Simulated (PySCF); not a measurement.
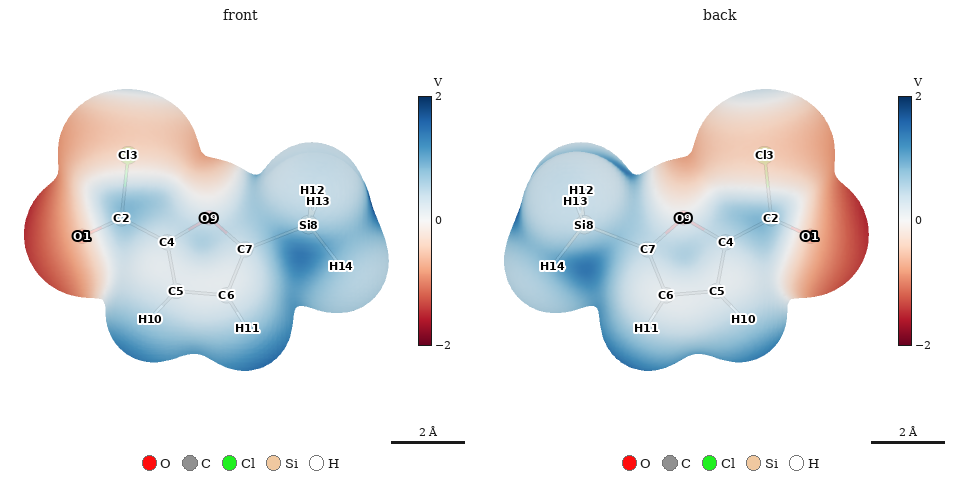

*C5H5ClO2Si (SMILES O=C(Cl)c1ccc([SiH3])o1). The molecular electrostatic potential painted on the density surface at 0.002 e/bohr³, seen from the front and from behind; red is negative and blue positive.*

Geometry: GFN2-xTB.

Level of theory: PySCF 2.14.0, CAM-B3LYP/def2-SVPD, SCF density, gas phase.

```yaml
atoms:
  - { symbol: O, position_ang: [3.7230, 0.2582, 0.1160] }
  - { symbol: C, position_ang: [2.6392, 0.7553, 0.1261] }
  - { symbol: Cl, position_ang: [2.4587, 2.5144, 0.2547] }
  - { symbol: C, position_ang: [1.3692, 0.0854, 0.0412] }
  - { symbol: C, position_ang: [1.1124, -1.2705, -0.0690] }
  - { symbol: C, position_ang: [-0.2804, -1.3926, -0.1149] }
  - { symbol: C, position_ang: [-0.7962, -0.1161, -0.0313] }
  - { symbol: Si, position_ang: [-2.5507, 0.5700, -0.0259] }
  - { symbol: O, position_ang: [0.2053, 0.7668, 0.0623] }
  - { symbol: H, position_ang: [1.8503, -2.0453, -0.1084] }
  - { symbol: H, position_ang: [-0.8483, -2.2964, -0.1985] }
  - { symbol: H, position_ang: [-2.6880, 1.4696, -1.1694] }
  - { symbol: H, position_ang: [-2.7537, 1.2841, 1.2330] }
  - { symbol: H, position_ang: [-3.4414, -0.5833, -0.1381] }
```

Where is the surface potential most negative and most positive?

The most negative region (about −1.5 V) lies over O1, the most positive (about +1.7 V) over Si8. Cl3 shows a σ-hole: about +0.3 V at the tip opposite its bond, against about −0.6 V on its flanks. O1 is a likely acceptor of a hydrogen bond.

What dipole moment does the calculation give?

Its dipole moment is 4.57 D.

Time and hardware: the TDDFT CAM-B3LYP/def2-SVPD run behind this (14 atoms in its input) took 55 s on one thread of Arm Neoverse V2, with a peak memory of 1.1 GiB. The host was shared with other jobs.
